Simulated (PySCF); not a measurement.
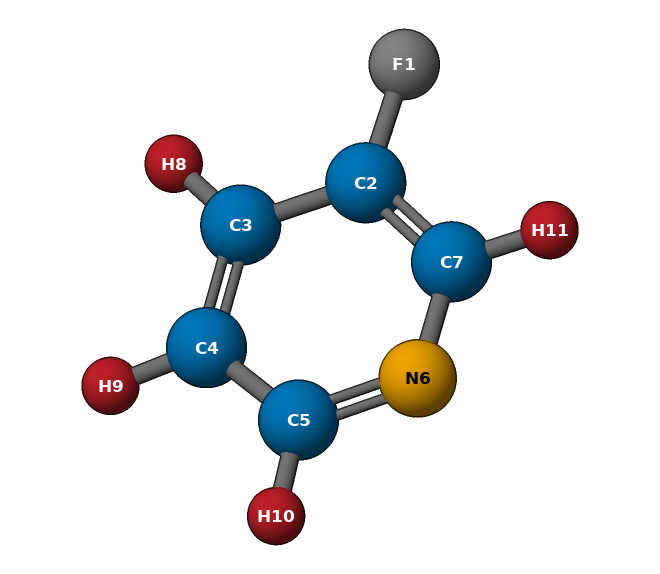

The questions are on ESP-fitted charges. Computed geometry: GFN2-xTB optimisation. No frequency run is at hand to confirm it as a minimum. Properties computed with PBE0/pcSseg-1, gas phase (PySCF 2.14.0).

List the ESP-fitted charges.

```csv
atom,value (e)
F1,−0.16
C2,−0.05
C3,0.14
C4,−0.55
C5,0.45
N6,−0.65
C7,0.37
H8,0.12
H9,0.22
H10,0.04
H11,0.06
```

Run time: the PBE0/pcSseg-1 NMR shielding run behind this (11 atoms in its input) took 9.2 s on one thread (processor not recorded).
